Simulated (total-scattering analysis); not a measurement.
# Disordered BeF₂: G(r) peak by peak

The sample is disordered BeF₂ at 1430 K, 72 atoms in a periodic box. The method: ab initio molecular dynamics, DFT, PBE, plane waves, PAW, Nose-Hoover chain, no spin, fixed volume, run in the unnamed code. The density is 1.95 g/cm³, the mean pressure 1.2 GPa. All curves are averages over 1.1 ps. That is long enough for bond lengths and angles, too short for slow changes of the network. How it was made: a classical melt of SiO2 with the elements renamed and the cell rescaled, run at 1430 K first.

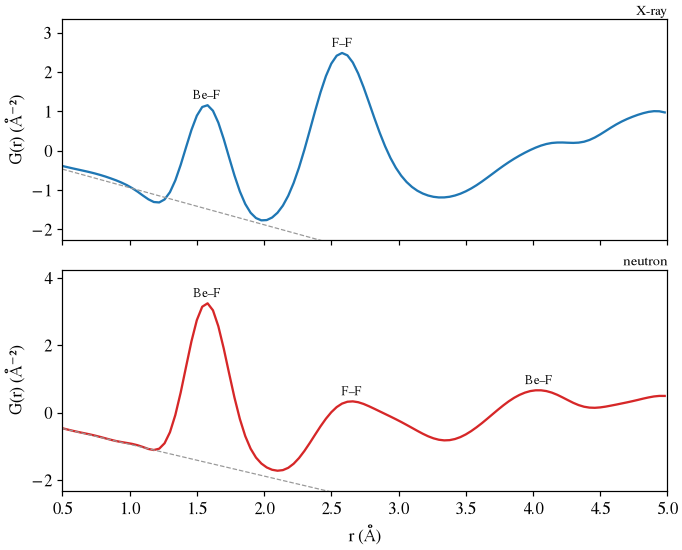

In the X-ray curve the peak at 1.57 Å comes mainly from Be–F pairs and that at 2.58 Å from F–F pairs. In the neutron curve the peak at 1.57 Å comes mainly from Be–F pairs, that at 2.65 Å from F–F pairs and that at 4.04 Å from Be–F pairs. X-rays bring out F–F (67 % of their weight at Q = 0, 35 % for neutrons), neutrons Be–F (48 % against 30 %). At small r no two atoms meet, and G(r) follows −4πρ₀r (dashed) with ρ₀ = 0.0749 atoms per Å³. Measured curves are checked by that slope. The curves include the broadening of a measurement up to Q = 20 Å⁻¹ with a Lorch window.

Values given without a source come from calculations.

Cost of the run (unnamed code, dynamics of 971 steps, PBE, BeF2, 72 atoms, k-mesh 1×1×1, cutoff 420 eV): 66 min of wall time on 4 threads of Arm Neoverse V2, shared host.
